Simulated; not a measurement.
# 1T-NbTe2 monolayer in a perpendicular field

Aim: how the 1T-NbTe2 monolayer screens a field along its normal, and what the field does to its bands. A positive field points along +c.

Main program and level: unnamed code; plane-wave DFT, PBE-D3(BJ), built-in PAW.

## (1) Starting point

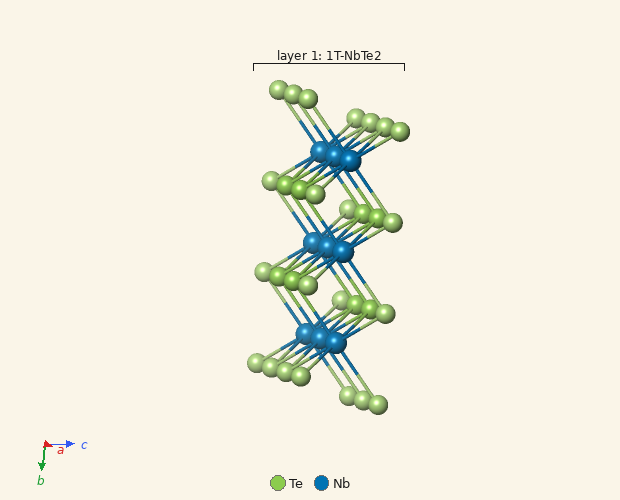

Start, viewed from the side, with the c axis across the page; tellurium green, niobium blue. 2×2×1 cells are drawn. Some periodic images of atoms are drawn too.

The cell holds 3 atoms: 2 Te and 1 Nb. Its edges and angles: a = 4.108 Å, b = 4.108 Å, c = 37.554 Å, α = 90.0°, β = 90.0°, γ = 120.0°. Vacuum lies along c.

## (2) Relaxing the slab

The starting cell is a guess, so the in-plane lattice and the atoms are relaxed first, with the slab cut off from its images along the normal.

input.yaml reads:

```yaml
crystal:
  lattice:
    - [4.107728, 0.0, 0.0]
    - [-2.053864, 3.5573967998, 0.0]
    - [0.0, 0.0, 37.5538589746]
  atoms:
    - { symbol: Te, position: [0.6666666667, 0.3333333333, 0.4566774352] }
    - { symbol: Nb, position: [0.0, 0.0, 0.5], spin: 1.0 }
    - { symbol: Te, position: [0.3333333333, 0.6666666667, 0.5433225648] }
  periodic: [true, true, false]
magnetization:
  spin_polarized: true
kpoints:
  mp_grid: { grid: [12, 12, 1] }
hamiltonian:
  xc: pbe
  dispersion: d3bj
scf:
  occupations: { method: fermi_dirac, width: 0.05 }
  convergence: { dr2_threshold: 1.0e-09 }
relax:
  f_tol: 0.004
  max_steps: 90
  cell: {}
output:
  write_potential: true
  write_density: true
  volumetric_format: npy
```

Launch:

```sh
$ dft run input.yaml --threads 2 --pin off --max-ram 3072MiB --backend cpu --events-out ev --progress --plain --runs-dir out
```

Numbers of over 12 decimals in the logs are rounded to 6 here.

The program printed:

```text
Warning: relax.cell: scf.convergence.dr2_threshold = 1e-9 eV is looser than the 1.70779824932e-10 eV advised for a relaxation that steers and ends on the stress (1e-10 eV for each atom of the cell: 3, times the square of relax.cell.stress_2d_tol = 0.05 N/m over 13.3 Å (the atoms' height at the walk's start and 5 Å past either face), 3.772e-2 GPa, over a crystal's default 0.05). What an SCF threshold leaves in a stress goes as its square root, and in the free energy as the threshold itself, and one threshold admits the most on a small cell: [figures from the program's tests cut] Set scf.convergence.dr2_threshold to 1.70779824932e-10 eV or tighter. [rest of the remark cut]
Engine: dft, x86_64-unknown-linux-gnu
Pseudopotentials: kind: paw
Pseudopotential: Te, paw, valence charge 16, recommended cutoff 420 eV (normal), Te.paw
Pseudopotential: Nb, paw, valence charge 13, recommended cutoff 420 eV (normal), Nb.paw
Functional definition: PBE
  parameter kappa = 0.804
  parameter beta = 0.066725
  exchange = pbe_x(kappa = kappa, mu = beta*pi^2/3)
  correlation = pbe_c(beta = beta)
Crystal: 3 atoms, lattice volume = 548.768 Å³
Basis set: ecut = 420 eV, 10601 PW (Γ), exchange–correlation on 60×60×512 points (8 copies of the dense FFT grid, shifted against one another)
Bands: 28, of which v1, the nominal top of the filled ones, is band 23 counted from 1 (22 counted from 0)
Symmetry: 12 space group operations
Space group: P-3m1 (ITA 164), of the structure as read, at distance tolerance 8.2e-5 Å
Magnetic group: BNS 164.85 (UNI 1315), of the structure as read, at distance tolerance 8.2e-5 Å
k-points: 19 of 144
Non-local potential: Te, projectors of the file, l = 0: 2, l = 1: 2, l = 2: 2, l = 3: 2
Non-local potential: Nb, projectors of the file, l = 0: 3, l = 1: 2, l = 2: 2, l = 3: 1
PAW form: soft (Blöchl's): semilocal exchange-correlation on the pseudo side does not see the compensation charge
PAW one-centre angular grid: Te, 590 points (default); XC on 64 Gauss nodes
PAW one-centre angular grid: Nb, 590 points (default); XC on 64 Gauss nodes
Initial density: superposition of atomic densities (neutral atoms: chi_scale 0, normalization atom)
Starting moments: Σ|m| = 1 μB on 1 of 3 sites
Initial wavefunctions: pseudopotential atomic-orbital guess
Functional: x = pbe(κ = 0.804, μ = 0.219515), c = pbe(β = 0.066725)
SCF iter   1: F=—  HF=-18513.909644 eV  |F-HF|=—  |Δ(HF+E_count)|=         —  Δρ=9.44e-3 (↑9.44e-3 ↓8.47e-3)  dr2=2.95e0  dr2_m=1.54e-2  M=0.835 μB ∫|m|=0.969 μB  β_m=0.30  ethr=3.10e-3  ⟨swp⟩=15.3  Hψ=7278  notcnv=0
Mixer restart at iter 1: flushing history
preconditioner: auto → LDOS  [metal: Δε(μ)=0.037 eV  Ē_g=6.898 eV  σ=0.050 eV  W_gap=0.18  n_scr=50 (ndim 8)  ℏωp=6.5 eV  f_vac=0.795  D(μ)=2.00/eV (n_scr^D=8)]
spin=Collinear: LDOS preconditioning applied to the charge; magnetization (m = ρ↑ − ρ↓) channel mixes plain (no charge-response kernel on spin).
SCF iter   2: F=—  HF=-18513.775717 eV  |F-HF|=—  |Δ(HF+E_count)|=   1.34e-1  Δρ=5.60e-3 (↑5.60e-3 ↓5.57e-3)  dr2=9.52e-1  dr2_m=8.18e-3  M=0.819 μB ∫|m|=0.976 μB  β_m=0.49  ethr=3.10e-3  ⟨swp⟩=3.3  Hψ=2024  notcnv=0
SCF iter   3: F=—  HF=-18513.825182 eV  |F-HF|=—  |Δ(HF+E_count)|=   4.95e-2  Δρ=1.86e-3 (↑1.39e-3 ↓1.86e-3)  dr2=3.39e-2  dr2_m=1.61e-3  M=0.818 μB ∫|m|=1.001 μB  β_m=0.63  ethr=2.12e-3  ⟨swp⟩=3.3  Hψ=2026  notcnv=0
SCF iter   4: F=—  HF=-18513.851119 eV  |F-HF|=—  |Δ(HF+E_count)|=         —  Δρ=5.74e-4 (↑5.74e-4 ↓5.59e-4)  dr2=3.40e-3  dr2_m=9.78e-4  M=0.855 μB ∫|m|=1.067 μB  β_m=0.63  ethr=7.54e-5  ⟨swp⟩=3.4  Hψ=2706  notcnv=0
SCF iter   5: F=—  HF=-18513.852176 eV  |F-HF|=—  |Δ(HF+E_count)|=   1.06e-3  Δρ=3.74e-4 (↑3.74e-4 ↓2.96e-4)  dr2=1.42e-4  dr2_m=5.22e-4  M=0.876 μB ∫|m|=1.101 μB  β_m=0.81  ethr=7.54e-6  ⟨swp⟩=3.2  Hψ=2321  notcnv=0
SCF iter   6: F=—  HF=-18513.852553 eV  |F-HF|=—  |Δ(HF+E_count)|=   3.77e-4  Δρ=1.58e-4 (↑1.58e-4 ↓1.57e-4)  dr2=8.98e-5  dr2_m=1.09e-4  M=0.893 μB ∫|m|=1.132 μB  β_m=0.91  ethr=3.15e-7  ⟨swp⟩=3.3  Hψ=2386  notcnv=0
SCF iter   7: F=—  HF=-18513.852679 eV  |F-HF|=—  |Δ(HF+E_count)|=   1.26e-4  Δρ=3.35e-5 (↑3.35e-5 ↓3.03e-5)  dr2=1.73e-5  dr2_m=2.09e-6  M=0.908 μB ∫|m|=1.162 μB  β_m=0.88  ethr=2.00e-7  ⟨swp⟩=3.2  Hψ=2348  notcnv=0
SCF iter   8: F=—  HF=-18513.852683 eV  |F-HF|=—  |Δ(HF+E_count)|=   4.31e-6  Δρ=8.04e-6 (↑7.61e-6 ↓8.04e-6)  dr2=3.45e-7  dr2_m=2.07e-7  M=0.909 μB ∫|m|=1.166 μB  β_m=0.90  ethr=3.84e-8  ⟨swp⟩=3.0  Hψ=2218  notcnv=0
SCF iter   9: F=—  HF=-18513.852684 eV  |F-HF|=—  |Δ(HF+E_count)|=   1.10e-6  Δρ=2.15e-6 (↑2.15e-6 ↓1.92e-6)  dr2=1.70e-8  dr2_m=1.62e-8  M=0.910 μB ∫|m|=1.167 μB  β_m=0.92  ethr=7.66e-10  ⟨swp⟩=3.4  Hψ=2353  notcnv=0
SCF iter  10: F=—  HF=-18513.852684 eV  |F-HF|=—  |Δ(HF+E_count)|=   1.40e-7  Δρ=5.80e-7 (↑4.29e-7 ↓5.80e-7)  dr2=2.58e-9  dr2_m=9.45e-10  M=0.910 μB ∫|m|=1.167 μB  β_m=0.87  ethr=3.78e-11  ⟨swp⟩=4.2  Hψ=2552  notcnv=0
SCF iter  11: F=-18513.852684 eV  HF=-18513.852684 eV  |F-HF|=8.33e-10  |Δ(HF+E_count)|=   2.62e-9  Δρ=1.90e-7 (↑1.37e-7 ↓1.90e-7)  dr2=6.89e-10  dr2_m=6.86e-11  M=0.910 μB ∫|m|=1.167 μB  ethr=2.22e-12  ⟨swp⟩=8.2  Hψ=7917  notcnv=0
SCF 1 converged in 11 iterations: F = -18513.852684 eV  dr2 = 6.89e-10
  greatest PAW one-centre occupation: 0.998 electrons in one spin orbital (limit 2), on the Nb atom at site 1 (counted from 0), in its partial waves of l = 0
relax step   1: F+E_penalty+E_count = -18513.85268425 eV  Δ(F+E_penalty+E_count) = +0.000e0 eV  max|allowed force component| = 7.448e-2 eV/Å  Δτ_max = 0.0000 Å  P = -5.042 N/m  Ω = 548.768 Å³  fix = [c, alpha, beta]  reactions: c -0.000 N/m  (11 SCF iters, accepted)
Crystal: 3 atoms, lattice volume = 496.605 Å³
Basis set: ecut = 420 eV, 9809 PW (Γ), exchange–correlation on 60×60×512 points (8 copies of the dense FFT grid, shifted against one another)
Initial density: handed on by an earlier stage of this run
Starting moments: Σ|m| = 1 μB on 1 of 3 sites; this step starts from the density that it was given
Initial wavefunctions: those handed on with the density
iter 1 solved again at ethr=8.06e-5 eV; its pass at ethr=3.10e-3 eV (dr2=3.63e-2 eV) is discarded
SCF iter   1: F=—  HF=-18514.295131 eV  |F-HF|=—  |Δ(HF+E_count)|=         —  Δρ=3.25e-3 (↑3.25e-3 ↓2.90e-3)  dr2=3.72e-2  dr2_m=3.35e-2  M=0.542 μB ∫|m|=0.767 μB  β_m=0.30  ethr=8.06e-5  ⟨swp⟩=3.0  Hψ=8983  notcnv=0
preconditioner: auto → LDOS  [metal: Δε(μ)=0.036 eV  Ē_g=6.837 eV  σ=0.050 eV  W_gap=0.18  n_scr=20 (ndim 8)  ℏωp=6.9 eV  f_vac=0.791  D(μ)=2.20/eV (n_scr^D=10)]
[...]
SCF 3 converged in 12 iterations: F = -18514.422494 eV  dr2 = 2.46e-12
relax step   3: F+E_penalty+E_count = -18514.42249416 eV  Δ(F+E_penalty+E_count) = -1.202e-1 eV  max|allowed force component| = 1.402e0 eV/Å  Δτ_max = 0.0576 Å  P = +1.439 N/m  Ω = 446.985 Å³  energy of the carried Pulay correction = +2.659e-3 eV  fix = [c, alpha, beta]  reactions: c +0.000 N/m  (12 SCF iters, accepted)
[...]
relax step   4: F+E_penalty+E_count = -18514.62100390 eV  Δ(F+E_penalty+E_count) = -1.985e-1 eV  max|allowed force component| = 2.781e-1 eV/Å  Δτ_max = 0.1913 Å  P = -1.023 N/m  Ω = 424.493 Å³  energy of the carried Pulay correction = +3.322e-3 eV  fix = [c, alpha, beta]  reactions: c -0.000 N/m  (10 SCF iters, accepted)
[...]
relax step   5: F+E_penalty+E_count = -18514.62965092 eV  Δ(F+E_penalty+E_count) = -8.647e-3 eV  max|allowed force component| = 5.070e-2 eV/Å  Δτ_max = 0.0216 Å  P = +0.156 N/m  Ω = 419.731 Å³  energy of the carried Pulay correction = +3.466e-3 eV  fix = [c, alpha, beta]  reactions: c +0.000 N/m  (10 SCF iters, accepted)
[...]
relax step   6: F+E_penalty+E_count = -18514.62988678 eV  Δ(F+E_penalty+E_count) = -2.359e-4 eV  max|allowed force component| = 3.522e-3 eV/Å  Δτ_max = 0.0045 Å  P = +0.005 N/m  Ω = 419.973 Å³  energy of the carried Pulay correction = +3.459e-3 eV  fix = [c, alpha, beta]  reactions: c +0.000 N/m  (7 SCF iters, accepted)
Basis set: ecut = 420 eV, 8105 PW (Γ), exchange–correlation on 50×50×512 points (8 copies of the dense FFT grid, shifted against one another)
Initial wavefunctions: pseudopotential atomic-orbital guess (no wavefunctions were taken with the density)
iter 1 solved again at ethr=1.53e-7 eV; its pass at ethr=3.10e-3 eV (dr2=6.89e-5 eV) is discarded
SCF iter   1: F=—  HF=-18514.627735 eV  |F-HF|=—  |Δ(HF+E_count)|=         —  Δρ=4.19e-5 (↑4.19e-5 ↓4.19e-5)  dr2=4.57e-6  dr2_m=7.33e-11  M=-0.000 μB ∫|m|=0.000 μB  β_m=0.65  ethr=1.53e-7  ⟨swp⟩=6.7  Hψ=12328  notcnv=0
preconditioner: auto → LDOS  [metal: Δε(μ)=0.075 eV  Ē_g=7.296 eV  σ=0.050 eV  W_gap=0.35  n_scr=18 (ndim 8)  ℏωp=7.5 eV  f_vac=0.785  D(μ)=2.79/eV (n_scr^D=12)]
spin=Collinear: LDOS preconditioning applied to the charge; magnetization (m = ρ↑ − ρ↓) channel mixes plain (no charge-response kernel on spin).
SCF iter   2: F=—  HF=-18514.627828 eV  |F-HF|=—  |Δ(HF+E_count)|=   9.34e-5  Δρ=1.42e-5 (↑1.42e-5 ↓1.42e-5)  dr2=5.44e-7  dr2_m=3.12e-11  M=-0.000 μB ∫|m|=0.000 μB  β_m=0.55  ethr=1.02e-8  ⟨swp⟩=2.5  Hψ=1953  notcnv=0
SCF iter   3: F=—  HF=-18514.627829 eV  |F-HF|=—  |Δ(HF+E_count)|=   9.76e-7  Δρ=4.10e-6 (↑4.10e-6 ↓4.10e-6)  dr2=3.71e-8  dr2_m=1.80e-11  M=-0.000 μB ∫|m|=0.000 μB  β_m=0.63  ethr=1.21e-9  ⟨swp⟩=3.5  Hψ=2046  notcnv=0
SCF iter   4: F=—  HF=-18514.627829 eV  |F-HF|=—  |Δ(HF+E_count)|=   1.81e-7  Δρ=5.85e-7 (↑5.78e-7 ↓5.85e-7)  dr2=2.75e-9  dr2_m=1.15e-11  M=-0.000 μB ∫|m|=0.000 μB  β_m=0.73  ethr=8.25e-11  ⟨swp⟩=3.4  Hψ=2271  notcnv=0
SCF iter   5: F=—  HF=-18514.627829 eV  |F-HF|=—  |Δ(HF+E_count)|=   1.05e-8  Δρ=1.40e-7 (↑1.17e-7 ↓1.40e-7)  dr2=2.64e-10  dr2_m=4.66e-12  M=-0.000 μB ∫|m|=0.000 μB  β_m=0.64  ethr=6.12e-12  ⟨swp⟩=3.6  Hψ=2366  notcnv=0
SCF iter   6: F=-18514.627829 eV  HF=-18514.627829 eV  |F-HF|=1.83e-9  |Δ(HF+E_count)|=  8.91e-10  Δρ=6.11e-8 (↑3.78e-8 ↓6.11e-8)  dr2=7.67e-11  dr2_m=1.05e-12  M=-0.000 μB ∫|m|=0.000 μB  ethr=1.00e-12  ⟨swp⟩=12.2  Hψ=8351  notcnv=0
the starting moments were not kept: the SCF closed with an absolute magnetisation of 7.5e-6 μB, where they sum to 1 μB in size (1 site). That is at most 0.1 of that sum. Measured as dr2_m measures the in/out step, that magnetisation stands 9.0e-12 eV from none, at or under the dr2_threshold of 1.0e-9 eV: it is no larger than a step whose dr2_m would equal this threshold.
SCF 7 converged in 6 iterations: F = -18514.627829 eV  dr2 = 7.67e-11
relax step   7: F+E_penalty+E_count = -18514.62782928 eV  Δ(F+E_penalty+E_count) = +2.057e-3 eV  max|allowed force component| = 2.840e-3 eV/Å  Δτ_max = 0.0000 Å  P = -0.008 N/m  Ω = 419.973 Å³  fix = [c, alpha, beta]  reactions: c -0.000 N/m  stress off target by 7.64e-3 N/m on what of the cell is left free  SCF on the basis re-selected at this cell (its energy is not comparable with the rows above)  (6 SCF iters)
basis re-selected at this cell: Δ(F+E_penalty+E_count) = +2.057e-3 eV, ΔP = -0.012 N/m vs the last step (what re-selecting the basis moved, of the pressure what is left beyond the Pulay correction that the steps carried, after the strain that the cell walked since its last selection, with what the two solves' SCF thresholds leave and, on support functions, any second-order correction that the steps lacked; it is no measure of the basis error at this ecutwfc). The dense FFT grid was sized anew with the basis: this SCF ran on 25×25×256 points, the steps before it on 30×30×256, so part of this shift can come from that change (see relax.cell in the input reference). [rest of the remark cut]
SCF converged after 6 iterations
Magnetization: -0.0000 μB (22.5000 up, 22.5000 down)
Absolute magnetization: 0.0000 μB (∫|ρ↑−ρ↓|, with the PAW one-centre terms)
Spin contamination: 0.0000 ħ² per cell (⟨S²⟩ above its minimum at these occupations)
Per-site moments (μB) at R_I (Å): [(1.1004867220809037e-7, 1.154340), (-4.7428396810009554e-6, 1.154340), (1.1004867220251229e-7, 1.154340)]
Free energy (F): -18514.627829 eV
Harris-Foulkes:  -18514.627829 eV  (|F-HF|=1.83e-9)
Internal energy: -18514.605311 eV  (E = F + TS)
E sigma→0 (E₀):  -18514.616570 eV
Entropy (-TS):   -0.022518 eV (-7.506 meV/atom)
Fermi energy:    -4.598133 eV
--- Per-component energies (eV) ---
  E_band       = -1315.724926
  E_kinetic    = 755.379880
  E_local      = -125508.710461  (includes V_loc(G=0)·N_el)
  E_nonlocal   = -500.148744
  E_hartree    = 62613.540338
  E_xc         = -424.090457
  E_vxc        = -421.224788  (∫ρ·V_xc dr)
  E_paw        = -12398.667074  (= ΣΔE_a)
  E_vpaw       = -868.101949  (= ΣTr[D̂ρ^β])
  E_aug_tail   = -0.000384  (compensation charges beyond the density's cutoff)
  E_ewald      = 56949.280446
  E_disp       = -1.188855  (pairwise vdW)
  E_smearing   = -0.022518  (= −TS)
  E_closure    = -0.000000  (closes the sum)
  Σ components = -18514.627829   (vs F -18514.627829, Δ=0.00e0)
--- Forces (eV/Å), atoms counted from 1 ---
  atom   1  Te     0.00000000     0.00000000     0.00283974
  atom   2  Nb     0.00000000     0.00000000     0.00000000
  atom   3  Te     0.00000000    -0.00000000    -0.00283974
  max |Σ_I F_I| component: 5.78e-19 eV/Å
--- 2D stress c σ (N/m, compression-positive) ---
       -0.007643       0.000000      -0.000000
        0.000000      -0.007643      -0.000000
       -0.000000      -0.000000      -0.000000
  P = ½ c Tr σ = -0.0076 N/m
--- Band table (eV; the first three rows and the last of 38) ---
  k-point 0 ↑: bands = [... 19 lower, -6.3633, -4.9091, -4.3400, -4.3400, -3.1520, -3.1520, -0.6645, -0.6387, ... 1 higher]
  k-point 1 ↑: bands = [... 19 lower, -6.1462, -5.0109, -4.6439, -4.5693, -3.3221, -2.9890, -1.2045, -0.7609, ... 1 higher]
  k-point 2 ↑: bands = [... 19 lower, -6.2251, -5.8031, -4.9295, -4.8327, -3.4485, -2.8154, -1.9059, -0.9445, ... 1 higher]
  k-point 18 ↓: bands = [... 19 lower, -7.6386, -7.1326, -7.1326, -3.5149, -3.5149, -3.0011, -1.3272, -1.3272, ... 1 higher]
  the weakly bound empty levels are not read free of the cell's end (no_gap_told)
--- Relaxed structure (6 steps of the walk, 6 accepted, 1 SCFs on fresh bases) ---
  F+E_penalty+E_count = -18514.62782928 eV   max|allowed force component| = 2.840e-3 eV/Å   (the final SCF, on the basis selected at the relaxed cell)
  cell:  # Å, volume = 419.9730 Å³
    - [3.593504, 0, 0]
    - [-1.796752, 3.112065, 0]
    - [0, 0, 37.5538589746]
  atoms:
    - { symbol: Te, position: [0.666667, 0.333333, 0.449994] }
    - { symbol: Nb, position: [0, 0, 0.500000] }
    - { symbol: Te, position: [0.333333, 0.666667, 0.550006] }
```

The job ended after 49 s (2 threads of AMD EPYC 9R45, shared host; peak memory 1.1 GiB; 97 s of CPU time).

The steps of the relaxation:

```
step  energy less that of the first step (eV)  largest force component (eV/Å)  volume (Å³)
   1                                   0.0000                          0.0745       548.77
   2                                  -0.4496                          0.2443       496.61
   3                                  -0.5698                          1.4017       446.99
   4                                  -0.7683                          0.2781       424.49
   5                                  -0.7770                          0.0507       419.73
   6                                  -0.7772                          0.0035       419.97
  7*                                  -0.7751                          0.0028       419.97
```

Relaxation steps marked * repeat the geometry before them on a plane-wave basis chosen anew for their cell, so energy and pressure can jump there.

The run keeps the 12 symmetry operations that it works with, so distortions that break them were not tested.

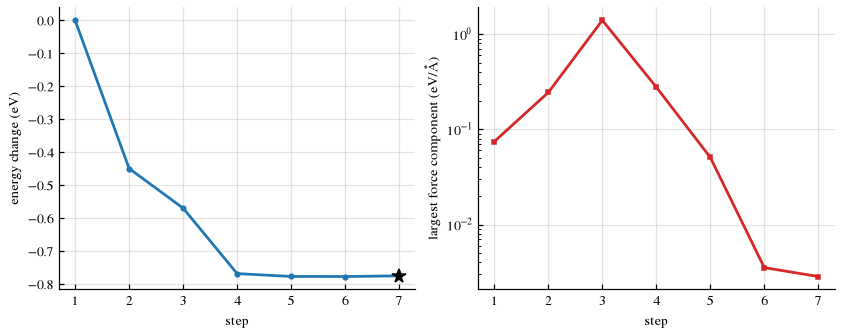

Energy and largest force along the relaxation. Stars mark steps on a basis chosen anew.

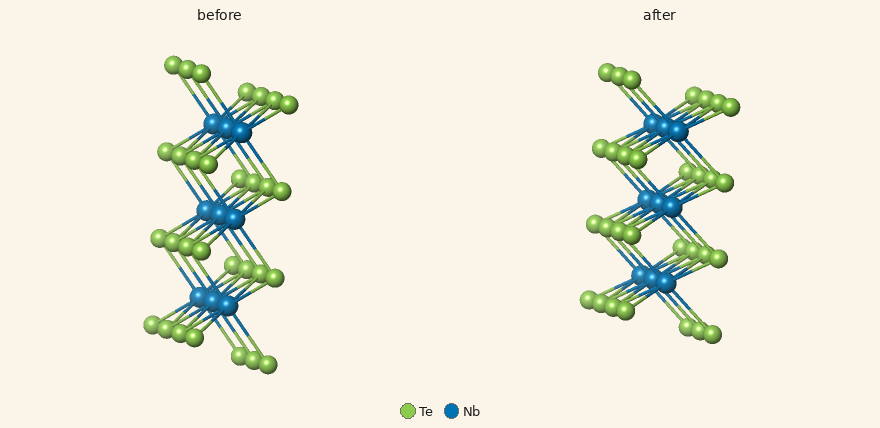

The structure before and after the relaxation, drawn at the same scale.

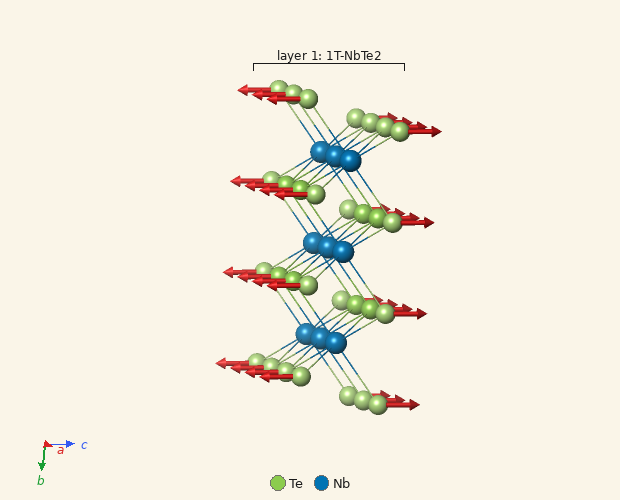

Displacements in the relaxation, exaggerated, measured against the changing cell; the longest in the cell stands for 0.25 Å. 2×2×1 cells are drawn. Some periodic images of atoms are drawn too.

```
cell as run  before  after   change
      a (Å)   4.108  3.594  -12.5 %
      b (Å)   4.108  3.594  -12.5 %
```

The atoms that moved most (Å, along periodic axes as changes of fractional coordinates times the final cell, across vacuum about the mean position):

```
atom     dx     dy      dz  length
 Te1  0.000  0.000  -0.251   0.251
 Te3  0.000  0.000   0.251   0.251
```

Final coordinates:

```xyz
3
Lattice="3.5935 0.0000 0.0000 -1.7968 3.1121 0.0000 0.0000 0.0000 37.5539" Properties=species:S:1:pos:R:3
Te    1.7968    1.0374   16.8990
Nb    0.0000    0.0000   18.7769
Te    0.0000    2.0747   20.6549
```

Numbers from this step:

| Property | Result |
| --- | --- |
| energy at zero smearing | -18514.6166 eV |

The lattice constant a goes from 4.108 to 3.594 Å.

[end of part 1 of 2]

[Logs are printed without paths, hosts, clocks, repeated set-up lines and the standing remarks that a program may print on its own settings, such as how far it seeks lower states.]

[Hosts, paths, dates, database ids (printed as entryN), source tags and the programs' standing remarks are cut or masked in the printed files.]

[Maps of the electrostatic potential energy from the program leave out the sawtooth potential of an applied field or a dipole correction, so their vacuum need not be flat; planar profiles and work functions include it.]
